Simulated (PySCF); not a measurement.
# C₄H₃N: a look at the electrons, part 2 of 3

For C₄H₃N, the scripts below localise its valence orbitals, probe its ring current by NICS and see where an electron leaves and enters.

PySCF 2.14.0; Gaussian basis, gas phase. Earlier steps stand in the parts before.

### Step 4. Ring currents (HF/6-31g*)

input.py

```python
import numpy as np
from pyscf import gto, scf, dft
from pyscf.prop import nmr
from pyscf.data import nist

def solve(mol, dm0=None, hcore=None):
    mf = scf.UHF(mol) if mol.spin else scf.RHF(mol)
    mf.conv_tol, mf.max_cycle = 1e-8, 80
    if hcore is not None:
        mf.get_hcore = lambda *args: hcore
    mf.kernel(dm0)
    if not mf.converged:
        mf = mf.newton().run(mf.mo_coeff, mf.mo_occ, max_cycle=30)
    assert mf.converged, 'SCF not converged'
    return mf

mol = gto.M(atom='''
N     -2.15240    -0.00006     0.30472
C     -1.07937     0.00017    -0.09646
C      0.25386    -0.00010    -0.59446
C      1.35221     0.64687     0.22178
C      1.35221    -0.64683     0.22188
H      0.31161    -0.00029    -1.68130
H      1.74085     1.58923     0.51580
H      1.74084    -1.58916     0.51603
''', basis='6-31g*', charge=0, spin=0, verbose=4)
mf = solve(mol)
calc = nmr.RHF(mf)
calc.cphf = True
nuclei = calc.kernel()
mo1 = calc.mo10
# ring centres and points 1 angstrom above and below them
points = np.array([
    [0.9861, -0.0000, -0.0503],
    [0.3896, 0.0000, 0.7523],
    [1.5826, -0.0001, -0.8529],
]) / nist.BOHR
mol.atom_coord = lambda i, unit='Bohr': points[i]
idx = range(len(points))
sigma = (calc.dia(shielding_nuc=idx) + calc.para(mo10=mo1, shielding_nuc=idx)[0]) * nist.ALPHA**2 * 1e6
for p, t in zip(points, sigma):
    print('NICS at %8.4f %8.4f %8.4f  %8.2f ppm' % (*(p * nist.BOHR), -t.trace() / 3))
occ = mf.mo_coeff[:, mf.mo_occ > 0]
dm1 = np.array([mf.mo_coeff @ (2 * x) @ occ.T for x in mo1])
np.savez('result.npz', sigma=sigma, nuclei=nuclei, dm0=mf.make_rdm1(), dm1=dm1, e=mf.e_tot, eps=mf.mo_energy, occ=mf.mo_occ)
```

Command:

```console
> OMP_NUM_THREADS=1 python input.py
```

What it wrote:

```text
[ENV] PYSCF_TMPDIR <dir>
[ENV] PYSCF_MAX_MEMORY 1375
[INPUT] verbose = 4
[INPUT] num. atoms = 8
[INPUT] num. electrons = 34
[INPUT] charge = 0
[INPUT] spin (= nelec alpha-beta = 2S) = 0
[INPUT] symmetry False subgroup None
[INPUT] Mole.unit = angstrom
[INPUT] Symbol           X                Y                Z      unit          X                Y                Z       unit  Magmom
[INPUT]  1 N     -2.152400000000  -0.000060000000   0.304720000000 AA   -4.067446510514  -0.000113383567   0.575837344677 Bohr   0.0
[INPUT]  2 C     -1.079370000000   0.000170000000  -0.096460000000 AA   -2.039713687072   0.000321253441  -0.182282981976 Bohr   0.0
[INPUT]  3 C      0.253860000000  -0.000100000000  -0.594460000000 AA    0.479725873982  -0.000188972612  -1.123366592009 Bohr   0.0
[INPUT]  4 C      1.352210000000   0.646870000000   0.221780000000 AA    2.555306562898   1.222407138197   0.419103459906 Bohr   0.0
[INPUT]  5 C      1.352210000000  -0.646830000000   0.221880000000 AA    2.555306562898  -1.222331549152   0.419292432518 Bohr   0.0
[INPUT]  6 H      0.311610000000  -0.000290000000  -1.681300000000 AA    0.588857557676  -0.000548020576  -3.177196533231 Bohr   0.0
[INPUT]  7 H      1.740850000000   1.589230000000   0.515800000000 AA    3.289729723949   3.003209448943   0.974720735051 Bohr   0.0
[INPUT]  8 H      1.740840000000  -1.589160000000   0.516030000000 AA    3.289710826688  -3.003077168114   0.975155372059 Bohr   0.0

nuclear repulsion = 132.785236430541
number of shells = 36
number of NR pGTOs = 147
number of NR cGTOs = 76
basis = 6-31g*
ecp = {}

******** <class 'pyscf.scf.hf.RHF'> ********
method = RHF
initial guess = minao
damping factor = 0
level_shift factor = 0
DIIS = <class 'pyscf.scf.diis.CDIIS'>
diis_start_cycle = 1
diis_space = 8
diis_damp = 0
SCF conv_tol = 1e-08
SCF conv_tol_grad = None
SCF max_cycles = 80
direct_scf = True
direct_scf_tol = 1e-13
Set gradient conv threshold to 0.0001
Initial guess from minao.
init E= -208.841436057242
  HOMO = -0.251165685571882  LUMO = 0.0520134328672999  gap/eV = 8.24992
cycle= 1 E= -207.454807031826  delta_E= 1.39  |g|= 0.551  |ddm|= 2.95
  HOMO = -0.405477575472415  LUMO = 0.0796890253051115  gap/eV = 13.20206
cycle= 2 E= -207.512594206435  delta_E= -0.0578  |g|= 0.448  |ddm|= 0.957
  HOMO = -0.411960955164862  LUMO = 0.124097223871357  gap/eV = 14.58689
cycle= 3 E= -207.555417993051  delta_E= -0.0428  |g|= 0.071  |ddm|= 0.427
  HOMO = -0.401522681501008  LUMO = 0.140253385493131  gap/eV = 14.74248
cycle= 4 E= -207.557458903457  delta_E= -0.00204  |g|= 0.0174  |ddm|= 0.137
  HOMO = -0.407421578165209  LUMO = 0.135391599945758  gap/eV = 14.77070
cycle= 5 E= -207.557561998574  delta_E= -0.000103  |g|= 0.00509  |ddm|= 0.0285
  HOMO = -0.40645344504072  LUMO = 0.136110598523147  gap/eV = 14.76392
cycle= 6 E= -207.557573134126  delta_E= -1.11e-05  |g|= 0.00166  |ddm|= 0.0102
  HOMO = -0.406352605472079  LUMO = 0.136182111783433  gap/eV = 14.76312
cycle= 7 E= -207.557574211874  delta_E= -1.08e-06  |g|= 0.000355  |ddm|= 0.00309
  HOMO = -0.406313076603503  LUMO = 0.136215836126072  gap/eV = 14.76296
cycle= 8 E= -207.55757427786  delta_E= -6.6e-08  |g|= 9.91e-05  |ddm|= 0.000711
  HOMO = -0.406312290083937  LUMO = 0.136213350021878  gap/eV = 14.76287
cycle= 9 E= -207.557574287886  delta_E= -1e-08  |g|= 5.05e-05  |ddm|= 0.000212
  HOMO = -0.406312706023223  LUMO = 0.13621273456521  gap/eV = 14.76287
cycle= 10 E= -207.557574291862  delta_E= -3.98e-09  |g|= 2.24e-05  |ddm|= 0.000137
  HOMO = -0.406314548217005  LUMO = 0.136210839828621  gap/eV = 14.76287
Extra cycle  E= -207.557574292295  delta_E= -4.34e-10  |g|= 1.38e-05  |ddm|= 3.67e-05
converged SCF energy = -207.557574292295

******** <class 'pyscf.prop.nmr.rhf.NMR'> for <class 'pyscf.scf.hf.RHF'> ********
gauge = GIAO
shielding for atoms range(0, 8)
Solving MO10 eq with CPHF.
CPHF conv_tol = 1e-09
CPHF max_cycle_cphf = 20

total shielding of atom 0 N
B_x [ 2.67744234e+02  6.52174361e-02 -1.47159354e+02]
B_y [-4.60915133e-02 -1.39756180e+02  1.09970381e-02]
B_z [-1.57730310e+02 -3.52131263e-02 -7.40498767e+01]
dia-magnetic contribution
B_x [ 3.42710414e+02  1.37280159e-03 -1.63703560e+00]
B_y [1.02599714e-02 3.38837783e+02 2.62230102e-04]
B_z [-2.68579357e+00 -8.35224926e-04  3.40784238e+02]
para-magnetic contribution
B_x [-7.49661802e+01  6.38446345e-02 -1.45522318e+02]
B_y [-5.63514847e-02 -4.78593963e+02  1.07348080e-02]
B_z [-1.55044516e+02 -3.43779014e-02 -4.14834115e+02]
occ part of para-magnetism
B_x [-1.63343220e+00 -8.95350827e-04 -1.84428758e+01]
B_y [-4.08022334e-02 -5.01424592e+01 -2.63183991e-03]
B_z [-1.07949840e+01  9.66967021e-04 -4.41793103e+01]
vir part of para-magnetism
B_x [-7.33327480e+01  6.47399853e-02 -1.27079443e+02]
B_y [-1.55492512e-02 -4.28451504e+02  1.33666479e-02]
B_z [-1.44249532e+02 -3.53448684e-02 -3.70654804e+02]

total shielding of atom 1 C
B_x [ 2.54707981e+02  2.63229067e-02 -1.00079346e+02]
B_y [  0.07863813 -21.39050678  -0.03176769]
B_z [-1.00995253e+02 -1.05051002e-02  1.39509547e+01]
dia-magnetic contribution
B_x [ 2.82925488e+02 -3.53453181e-04 -1.42587770e+01]
B_y [ 1.26559699e-02  2.44013509e+02 -5.98055758e-06]
B_z [-1.51134130e+01 -7.78432027e-04  2.50924960e+02]
para-magnetic contribution
B_x [-2.82175075e+01  2.66763599e-02 -8.58205690e+01]
B_y [ 6.59821606e-02 -2.65404015e+02 -3.17617071e-02]
B_z [-8.58818403e+01 -9.72666822e-03 -2.36974005e+02]
occ part of para-magnetism
B_x [ 1.19269900e+01 -6.11816191e-04  1.93277570e+01]
B_y [-2.79685849e-02  5.17983101e+01  2.86409309e-03]
B_z [1.83777829e+01 3.08070386e-03 4.77945456e+01]
vir part of para-magnetism
B_x [-4.01444974e+01  2.72881761e-02 -1.05148326e+02]
B_y [ 9.39507455e-02 -3.17202325e+02 -3.46258002e-02]
B_z [-1.04259623e+02 -1.28073721e-02 -2.84768551e+02]

total shielding of atom 2 C
B_x [ 2.11732555e+02 -9.25675599e-03 -5.01024437e+01]
B_y [ 1.67396821e-03  1.71721618e+02 -2.94932795e-03]
B_z [-5.64784221e+01  1.53728434e-02  2.35992662e+02]
dia-magnetic contribution
B_x [ 2.66440840e+02 -4.25451166e-03 -5.67644952e+00]
B_y [-6.36787364e-03  2.33805859e+02 -3.31969560e-04]
B_z [-2.39243010e-01  2.53270381e-03  2.45365993e+02]
para-magnetic contribution
B_x [-5.47082842e+01 -5.00224434e-03 -4.44259942e+01]
B_y [ 8.04184185e-03 -6.20842409e+01 -2.61735839e-03]
B_z [-5.62391791e+01  1.28401396e-02 -9.37333026e+00]
occ part of para-magnetism
B_x [7.90379964e+01 2.43010711e-03 1.20643039e+00]
B_y [1.0896656e-02 8.7230582e+01 3.3072707e-03]
B_z [-2.20482464e+01  4.92712625e-03  1.22567151e+02]
vir part of para-magnetism
B_x [-1.33746281e+02 -7.43235145e-03 -4.56324246e+01]
B_y [-2.85481412e-03 -1.49314823e+02 -5.92462909e-03]
B_z [-3.41909328e+01  7.91301338e-03 -1.31940481e+02]

total shielding of atom 3 C
B_x [  47.62764257 -118.01966187 -113.51907869]
B_y [ 28.78754023 125.37402807  22.23405495]
B_z [-111.48007097  -87.35470354  112.69860103]
dia-magnetic contribution
B_x [261.82105583   1.88645063   5.52998833]
B_y [ -0.79572866 260.65809357   7.13037951]
B_z [  1.52143667   1.78660384 261.83451212]
para-magnetic contribution
B_x [-214.19341326 -119.9061125  -119.04906701]
B_y [  29.58326889 -135.28406549   15.10367544]
B_z [-113.00150764  -89.14130738 -149.13591109]
occ part of para-magnetism
B_x [ 42.13638697  -9.70553934 -29.53520642]
B_y [ 11.60580902  46.24045067 -17.31702863]
B_z [-20.00862983 -10.81715836  45.45714324]
vir part of para-magnetism
B_x [-256.32980023 -110.20057316  -89.5138606 ]
B_y [  17.97745987 -181.52451617   32.42070408]
B_z [ -92.99287781  -78.32414902 -194.59305433]

total shielding of atom 4 C
B_x [  47.62727719  118.0198756  -113.52661286]
B_y [-28.8100387  125.39835137 -22.24343805]
B_z [-111.47469484   87.30833013  112.68374951]
dia-magnetic contribution
B_x [261.82017092  -1.88475834   5.53201933]
B_y [  0.79344848 260.65739898  -7.12948811]
B_z [  1.52246669  -1.79003602 261.83284886]
para-magnetic contribution
B_x [-214.19289373  119.90463394 -119.0586322 ]
B_y [ -29.60348718 -135.25904761  -15.11394995]
B_z [-112.99716153   89.09836615 -149.14909934]
occ part of para-magnetism
B_x [ 42.14127169   9.70503496 -29.53758123]
B_y [-11.60445716  46.23976403  17.31512624]
B_z [-20.00426225  10.82269758  45.45885252]
vir part of para-magnetism
B_x [-256.33416543  110.19959898  -89.52105096]
B_y [ -17.99903001 -181.49881164  -32.42907618]
B_z [ -92.99289928   78.27566858 -194.60795186]

total shielding of atom 5 H
B_x [ 2.89033716e+01 -2.05132405e-03 -5.62457860e+00]
B_y [-4.74816592e-04  2.44002987e+01  8.30896905e-04]
B_z [7.66827145e-01 3.37359827e-03 4.00831429e+01]
dia-magnetic contribution
B_x [ 2.70759437e+01 -1.66789054e-03 -1.64226138e+00]
B_y [-8.73438068e-04  1.68778497e+01  3.91785906e-03]
B_z [-3.62121691e+00  3.58796481e-03  4.32876627e+01]
para-magnetic contribution
B_x [ 1.82742789e+00 -3.83433501e-04 -3.98231722e+00]
B_y [ 3.98621475e-04  7.52244902e+00 -3.08696215e-03]
B_z [ 4.38804405e+00 -2.14366545e-04 -3.20451977e+00]
occ part of para-magnetism
B_x [-2.76728451e+00 -4.77795468e-04 -1.04359631e+00]
B_y [-1.14288166e-03 -8.85844624e+00  3.83192477e-03]
B_z [-6.75485562e+00  2.22958145e-03  1.06229702e+01]
vir part of para-magnetism
B_x [ 4.59471241e+00  9.43619667e-05 -2.93872091e+00]
B_y [ 1.54150313e-03  1.63808953e+01 -6.91888692e-03]
B_z [ 1.11428997e+01 -2.44394800e-03 -1.38274900e+01]

total shielding of atom 6 H
B_x [23.95505576 -5.56470516 -1.27498139]
B_y [ 3.15378791 28.94220621  2.16209477]
B_z [-1.59845819 -4.43321877 23.97510078]
dia-magnetic contribution
B_x [26.88036837  6.88220357  2.43708913]
B_y [ 5.96350879 36.40731729  4.91459972]
B_z [ 2.22115742  5.0218838  24.46550589]
para-magnetic contribution
B_x [ -2.92531261 -12.44690873  -3.71207052]
B_y [-2.80972088 -7.46511109 -2.75250495]
B_z [-3.81961561 -9.45510257 -0.49040511]
occ part of para-magnetism
B_x [-1.03465908  0.39365759  1.14648141]
B_y [ 4.26673726  3.98458064 -5.0097117 ]
B_z [ 4.35932764  0.12055874 -5.69792359]
vir part of para-magnetism
B_x [ -1.89065354 -12.84056632  -4.85855193]
B_y [ -7.07645814 -11.44969173   2.25720675]
B_z [-8.17894325 -9.57566131  5.20751848]

total shielding of atom 7 H
B_x [23.95489466  5.56541291 -1.2753466 ]
B_y [-3.15463453 28.94314706 -2.16278211]
B_z [-1.5969361   4.42917903 23.97488857]
dia-magnetic contribution
B_x [26.8804233  -6.8811308   2.43855116]
B_y [-5.96341113 36.40595974 -4.91602291]
B_z [ 2.22320141 -5.02328117 24.46671742]
para-magnetic contribution
B_x [-2.92552864 12.44654371 -3.71389776]
B_y [ 2.8087766  -7.46281269  2.75324079]
B_z [-3.82013751  9.4524602  -0.49182885]
occ part of para-magnetism
B_x [-1.0346567  -0.39328638  1.14674455]
B_y [-4.26614168  3.98498133  5.0088516 ]
B_z [ 4.35923209 -0.12172119 -5.69802174]
vir part of para-magnetism
B_x [-1.89087194 12.83983009 -4.86064231]
B_y [  7.07491828 -11.44779401  -2.25561081]
B_z [-8.1793696   9.57418139  5.20619289]
NICS at   0.9861  -0.0000  -0.0503    -33.01 ppm
NICS at   0.3896   0.0000   0.7523     -7.84 ppm
NICS at   1.5826  -0.0001  -0.8529     -9.23 ppm
```

It took 4.4 s on 1 thread of Arm Neoverse V1, shared host; peak memory 0.18 GiB.

### Step 5. Analysis of result.npz

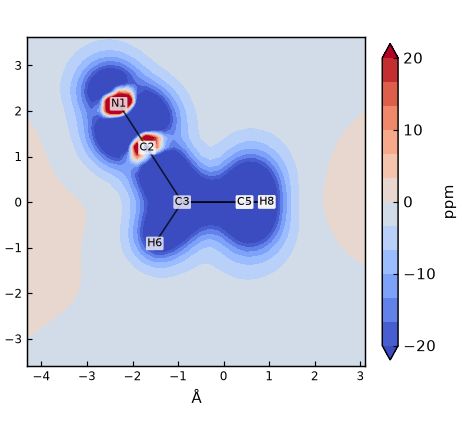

Isotropic NICS in a plane perpendicular to the 3-membered ring C3/C4/C5; GIAO shieldings; atoms are projected onto the map; negative values mean shielding.

*Is the ring aromatic by this magnetic criterion?*

It is shielded above its centre; in such a ring the values come largely from σ bonds and don't measure π aromaticity: NICS(0) = −33.0, NICS(1) = −7.8 and −9.2, NICS(1)zz = −16.2 and −19.6 (two faces) ppm.

*What absolute proton shieldings does the same calculation give?*

From 25.6 ppm (H7 and H8) to 31.1 ppm (H6).

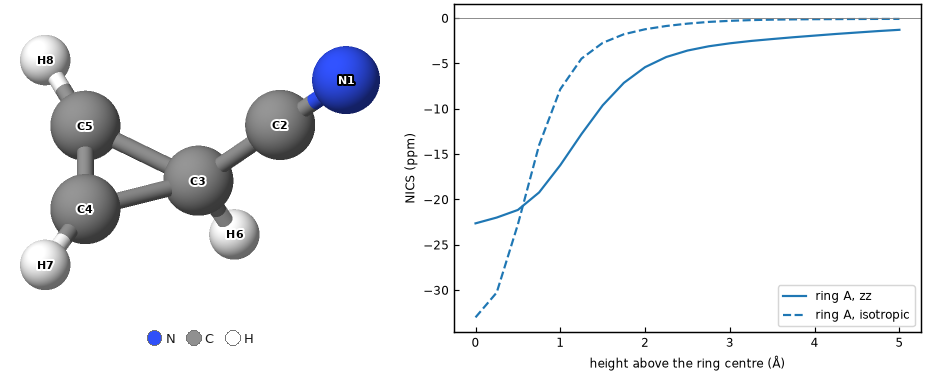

GIAO NICS scans along the ring normals; ring A: 3-membered ring C3/C4/C5.

*What does each scan say about the ring current?*

Ring A is shielded above its centre; in such a ring the values come largely from σ bonds and don't measure π aromaticity: NICSzz reaches −22.6 ppm at 0.00 Å; NICS(0) = −33.0, NICS(1) = −7.8 and −9.2, NICS(1)zz = −16.2 and −19.6 (two faces) ppm.

(Continued in part 3 of 3.)
